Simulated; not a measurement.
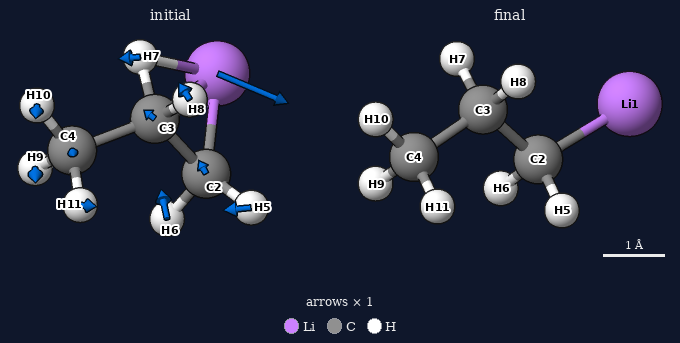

The structure of C$_{3}$H$_{7}$Li before (left) and after (right) a relaxation, at one scale. The blue arrows give the displacements, at their true length.

Style: ball-and-stick. Shown at a tilt.



Computed with RKS PBE0-D4/def2-TZVP.

The input:
```yaml
crystal:
  periodic: [false, false, false]
  atoms:
    - {symbol: Li, position_ang: [0.889022, 2.233422, -0.420390]}
    - {symbol: C, position_ang: [-0.644351, 1.258021, 0.203425]}
    - {symbol: C, position_ang: [0.141750, 0.129353, -0.470290]}
    - {symbol: C, position_ang: [0.287282, -1.194089, 0.295964]}
    - {symbol: H, position_ang: [-1.693898, 1.286969, -0.151900]}
    - {symbol: H, position_ang: [-0.668692, 1.103065, 1.307733]}
    - {symbol: H, position_ang: [1.236340, 0.421727, -0.727389]}
    - {symbol: H, position_ang: [-0.273615, -0.081550, -1.482766]}
    - {symbol: H, position_ang: [0.728907, -1.018852, 1.299947]}
    - {symbol: H, position_ang: [0.924032, -1.939272, -0.230780]}
    - {symbol: H, position_ang: [-0.713645, -1.644652, 0.456619]}
basis:
  gaussian: {orbitals: def2-TZVP}
hamiltonian: {xc: pbe0, dispersion: d4}
relax: {f_tol: 0.005, max_steps: 200}
```

Command:
```bash
dft run in.yaml --threads 2 --pin off --events-out ev --progress --plain --max-ram 4352MiB
```

Describe what moved and what it gained.

Answer. Over 16 geometry steps the energy falls by 0.163 eV. The largest force component goes from 0.56 to 0.0013 eV/Å. The largest move after the best rigid fit is that of Li1, 1.30 Å. By element the largest moves are Li 1.30 Å, H 0.61 Å, C 0.28 Å. Some distances before and after: Li1–H7 1.870 → 3.203 Å, Li1–C3 2.233 → 3.020 Å, C3–H7 1.162 → 1.099 Å, Li1–C2 1.921 → 1.981 Å. Bonds break: Li1–H7 (1.87 → 3.20 Å). Among the angles between lasting bonds that change: Li1–C2–C3 79.7° → 118.1°, Li1–C2–H5 129.7° → 108.7°, Li1–C2–H6 114.2° → 108.7°. Among other motions, groups turn about C2–C3 by about 40°.

The PBE0-D4/def2-TZVP run behind this (11 atoms in its input) needed 39 s on 2 threads of AMD EPYC 7B13. The host was shared, and the program was a development build.
